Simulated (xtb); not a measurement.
**Calculation of the molecule and its ions of ZnHSF**

System: ZnHSF.
Method: GFN1-xTB (xtb 6.7.1 later snapshot).

The geometry was optimised with GFN2-xTB.

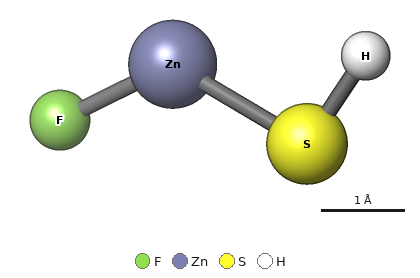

Fig. 1: The structure (ball-and-stick view, seen at a tilt). Sticks mark near contacts.

Key numbers

```json
{"quantity": "outcome", "value": "converged"}
{"quantity": "electrons treated", "value": "16"}
{"quantity": "total energy", "value": "−10.204351 hartree"}
{"quantity": "dispersion energy", "value": "−0.000866 hartree"}
{"quantity": "basis functions", "value": "20"}
{"quantity": "hardware", "value": "1 thread of Arm Neoverse V1, 24 GiB of memory available, shared host"}
{"quantity": "peak memory", "value": "0.072 GiB"}
```

Input (input.xyz)
```
4

F     -0.765675     0.403721     2.218375
Zn     0.187806    -0.045018     0.859877
S     -0.249163     0.030760    -1.306781
H      0.882631    -0.449863    -1.791771
```

Command:
```bash
xtb input.xyz --acc 0.001 --vipea --gfn 2 > input.out 2> xtb.err
```

Log
```
* xtb version 6.7.1
   ID    Z sym.   atoms
    1    9 F      1
    2   30 Zn     2
    3   16 S      3
    4    1 H      4

           -------------------------------------------------
          |                Calculation Setup                |
           -------------------------------------------------

          program call               : xtb input.xyz --acc 0.001 --vipea --gfn 2
          coordinate file            : input.xyz
          omp threads                :                     1

           -------------------------------------------------
          |                 G F N 1 - x T B                 |
           -------------------------------------------------

      * Hamiltonian:
        H0-scaling (s, p, d)           1.850000    2.250000    2.000000
        zeta-weighting                 0.000000
      * Dispersion:
        s8                             2.400000
        a1                             0.630000
        a2                             5.000000
        s9                             0.000000
      * Repulsion:
        kExp                           1.500000
        rExp                           1.000000
      * Coulomb:
        alpha                          2.000000
        third order                    atomic
        anisotropic                    false
      * Halogen bond correction:
        rad-scale                      1.300000
        damping                        0.440000

          ...................................................
          :                      SETUP                      :
          :.................................................:
          :  # basis functions                  20          :
          :  # atomic orbitals                  19          :
          :  # shells                            9          :
          :  # electrons                        16          :
          :  # halogen bonds                     0          :
          :  max. iterations                   250          :
          :  Hamiltonian                  GFN1-xTB          :
          :  restarted?                      false          :
          :  GBSA solvation                  false          :
          :  PC potential                    false          :
          :  electronic temp.          300.0000000     K    :
          :  accuracy                    0.0010000          :
          :  -> integral cutoff          0.5500000E+02      :
          :  -> integral neglect         0.1000000E-10      :
          :  -> SCF convergence          0.1000000E-08 Eh   :
          :  -> wf. convergence          0.2000000E-07 e    :
          :  Broyden damping             0.4000000          :
          :  net charge                          0          :
          :  unpaired electrons                  0          :
          ...................................................

 iter      E             dE          RMSdq      gap      omega  full diag
   1    -10.1565431 -0.101565E+02  0.484E+00    2.68       0.0  T
   2    -10.1930026 -0.364595E-01  0.429E+00    3.62       1.0  T
   3    -10.2224042 -0.294016E-01  0.222E+00    3.46       1.0  T
   4    -10.2215578  0.846340E-03  0.479E-01    3.28       1.0  T
   5    -10.2225802 -0.102233E-02  0.138E-01    3.43       1.0  T
   6    -10.2226441 -0.639011E-04  0.978E-03    3.40       5.1  T
   7    -10.2226445 -0.462430E-06  0.324E-03    3.40      15.4  T
   8    -10.2226446 -0.439853E-07  0.116E-04    3.40     431.7  T
   9    -10.2226446 -0.493436E-10  0.566E-05    3.40     882.7  T
  10    -10.2226446 -0.173745E-10  0.612E-07    3.40   81643.0  T
  11    -10.2226446 -0.888178E-14  0.780E-08    3.40  100000.0  T
  12    -10.2226446  0.888178E-14  0.865E-10    3.40  100000.0  T

   *** convergence criteria satisfied after 12 iterations ***

         #    Occupation            Energy/Eh            Energy/eV
      -------------------------------------------------------------
         1        2.0000           -0.8589288             -23.3726
         2        2.0000           -0.7276434             -19.8002
         3        2.0000           -0.5339726             -14.5301
         4        2.0000           -0.4863324             -13.2338
         5        2.0000           -0.4482894             -12.1986
         6        2.0000           -0.4450921             -12.1116
         7        2.0000           -0.4328516             -11.7785
         8        2.0000           -0.4236245             -11.5274 (HOMO)
         9                         -0.2986539              -8.1268 (LUMO)
        10                         -0.1499618              -4.0807
        11                         -0.1473087              -4.0085
        12                         -0.1158226              -3.1517
        13                         -0.0568476              -1.5469
       ...                                ...                  ...
        19                          0.5185347              14.1100
      -------------------------------------------------------------
                  HL-Gap            0.1249707 Eh            3.4006 eV
             Fermi-level           -0.3611392 Eh           -9.8271 eV

 SCC (total)                   0 d,  0 h,  0 min,  0.003 sec
 SCC setup                      ...        0 min,  0.000 sec (  2.724%)
 Dispersion                     ...        0 min,  0.000 sec (  1.199%)
 classical contributions        ...        0 min,  0.000 sec (  0.269%)
 integral evaluation            ...        0 min,  0.001 sec ( 20.052%)
 iterations                     ...        0 min,  0.001 sec ( 44.101%)
 molecular gradient             ...        0 min,  0.001 sec ( 25.369%)
 printout                       ...        0 min,  0.000 sec (  5.854%)

         :::::::::::::::::::::::::::::::::::::::::::::::::::::
         ::                     SUMMARY                     ::
         :::::::::::::::::::::::::::::::::::::::::::::::::::::
         :: total energy             -10.204350593429 Eh    ::
         :: gradient norm              0.028057923626 Eh/a0 ::
         :: HOMO-LUMO gap              3.400624773433 eV    ::
         ::.................................................::
         :: SCC energy               -10.222644584506 Eh    ::
         :: -> electrostatic           0.057202026238 Eh    ::
         :: repulsion energy           0.019159970177 Eh    ::
         :: dispersion energy         -0.000865979100 Eh    ::
         :: halogen bond corr.         0.000000000000 Eh    ::
         :: add. restraining           0.000000000000 Eh    ::
         :: total charge              -0.000000000000 e     ::
         :::::::::::::::::::::::::::::::::::::::::::::::::::::

           -------------------------------------------------
          |        vertical delta SCC IP calculation        |
           -------------------------------------------------

 iter      E             dE          RMSdq      gap      omega  full diag
   1     -9.5758271 -0.957583E+01  0.426E+00    3.40       0.0  T
   2     -9.2558204  0.320007E+00  0.731E+00    3.38       1.0  T
   3     -9.5984148 -0.342594E+00  0.289E+00    3.98       1.0  T
   4     -9.6195645 -0.211497E-01  0.208E+00    3.96       1.0  T
   5     -9.6022833  0.172812E-01  0.242E+00    3.83       1.0  T
   6     -9.6533602 -0.510770E-01  0.308E-01    4.03       1.0  T
   7     -9.6156031  0.377571E-01  0.203E+00    4.03       1.0  T
   8     -9.6389566 -0.233535E-01  0.130E+00    3.98       1.0  T
   9     -9.6527716 -0.138150E-01  0.376E-01    4.00       1.0  T
  10     -9.6531821 -0.410522E-03  0.307E-01    4.01       1.0  T
  11     -9.6540119 -0.829765E-03  0.345E-02    4.01       1.4  T
  12     -9.6540205 -0.864897E-05  0.156E-02    4.02       3.2  T
  13     -9.6540226 -0.209032E-05  0.340E-03    4.02      14.7  T
  14     -9.6540227 -0.103095E-06  0.544E-04    4.02      91.9  T
  15     -9.6540227  0.302718E-07  0.191E-03    4.02      26.2  T
  16     -9.6540227 -0.328539E-07  0.102E-04    4.02     490.1  T
  17     -9.6540227 -0.813358E-10  0.382E-05    4.02    1308.4  T
  18     -9.6540227 -0.132054E-10  0.921E-08    4.02  100000.0  T
  19     -9.6540227  0.888178E-14  0.163E-07    4.02  100000.0  T
     SCC iter.                  ...        0 min,  0.001 sec
     gradient                   ...        0 min,  0.001 sec
------------------------------------------------------------------------
empirical IP shift (eV):    4.8455
delta SCC IP (eV):   10.6275
------------------------------------------------------------------------
           -------------------------------------------------
          |        vertical delta SCC EA calculation        |
           -------------------------------------------------

 iter      E             dE          RMSdq      gap      omega  full diag
   1    -10.3711536 -0.103712E+02  0.563E+00    3.71       0.0  T
   2    -10.3933276 -0.221740E-01  0.295E+00    3.88       1.0  T
   3    -10.3936396 -0.312021E-03  0.138E+00    3.48       1.0  T
   4    -10.3944889 -0.849312E-03  0.451E-01    3.77       1.0  T
   5    -10.3946020 -0.113010E-03  0.239E-01    3.78       1.0  T
   6    -10.3946773 -0.753587E-04  0.181E-02    3.74       2.8  T
   7    -10.3946777 -0.370555E-06  0.533E-03    3.74       9.4  T
   8    -10.3946777  0.344230E-08  0.299E-03    3.74      16.7  T
   9    -10.3946777 -0.171744E-07  0.179E-04    3.74     279.1  T
  10    -10.3946777 -0.244054E-10  0.103E-04    3.74     485.9  T
  11    -10.3946777 -0.163656E-10  0.118E-05    3.74    4249.6  T
  12    -10.3946777 -0.163425E-12  0.736E-08    3.74  100000.0  T
  13    -10.3946777 -0.142109E-13  0.789E-09    3.74  100000.0  T
     SCC iter.                  ...        0 min,  0.001 sec
     gradient                   ...        0 min,  0.001 sec
------------------------------------------------------------------------
empirical EA shift (eV):    4.8455
delta SCC EA (eV):   -0.1642
------------------------------------------------------------------------
           -------------------------------------------------
          |                Property Printout                |
           -------------------------------------------------

    * Orbital Energies and Occupations

         #    Occupation            Energy/Eh            Energy/eV
      -------------------------------------------------------------
         1        2.0000           -0.6020360             -16.3822
         2        2.0000           -0.4815868             -13.1046
         3        2.0000           -0.2996036              -8.1526
         4        2.0000           -0.2426281              -6.6022
         5        2.0000           -0.2068815              -5.6295
         6        2.0000           -0.2042130              -5.5569
         7        2.0000           -0.1900405              -5.1713
         8        2.0000           -0.1780374              -4.8446
         9        1.0000           -0.0542786              -1.4770 (HOMO)
        10                          0.0831322               2.2621 (LUMO)
        11                          0.0991251               2.6973
        12                          0.1218902               3.3168
        13                          0.1880226               5.1164
        14                          0.2304439               6.2707
        15                          0.2367731               6.4429
        16                          0.2394736               6.5164
        17                          0.2543152               6.9203
        18                          0.4179603              11.3733
        19                          0.7598149              20.6756
      -------------------------------------------------------------
                  HL-Gap            0.1374108 Eh            3.7391 eV
             Fermi-level           -0.0508656 Eh           -1.3841 eV

  Mulliken/CM5 charges         n(s)   n(p)   n(d)
     1     -0.60561 -0.68247   1.843  5.762  0.000
     2     -0.00929  0.12787   1.369  0.640  0.000
     3     -0.42846 -0.55728   1.893  4.534  0.001
     4      0.04336  0.11188   0.957  0.000  0.000

Wiberg/Mayer (AO) data.
largest (>0.10) Wiberg bond orders for each atom

 ---------------------------------------------------------------------------
     #   Z sym  total        # sym  WBO       # sym  WBO       # sym  WBO
 ---------------------------------------------------------------------------
     1   9      0.719 --     2      0.624
     2  30      1.548 --     3      0.874     1      0.624
     3  16      1.948 --     4      0.984     2      0.874
     4   1      1.040 --     3      0.984
 ---------------------------------------------------------------------------

Topologies differ in total number of bonds
Writing topology from bond orders to xtbtopo.mol

 dipole moment from electron density (au)
     X       Y       Z
   0.9012  -0.4303  -1.7845  total (Debye):    5.198

           -------------------------------------------------
          | TOTAL ENERGY              -10.376383704694 Eh   |
          | GRADIENT NORM               0.091321898174 Eh/α |
          | HOMO-LUMO GAP               3.739138945886 eV   |
           -------------------------------------------------

------------------------------------------------------------------------
------------------------------------------------------------------------
 total:
 *  cpu-time:     0 d,  0 h,  0 min,  0.013 sec
 * ratio c/w:     0.999 speedup
 SCF:
 *  cpu-time:     0 d,  0 h,  0 min,  0.008 sec
 * ratio c/w:     0.999 speedup
```

Standard error
```
normal termination of xtb
```
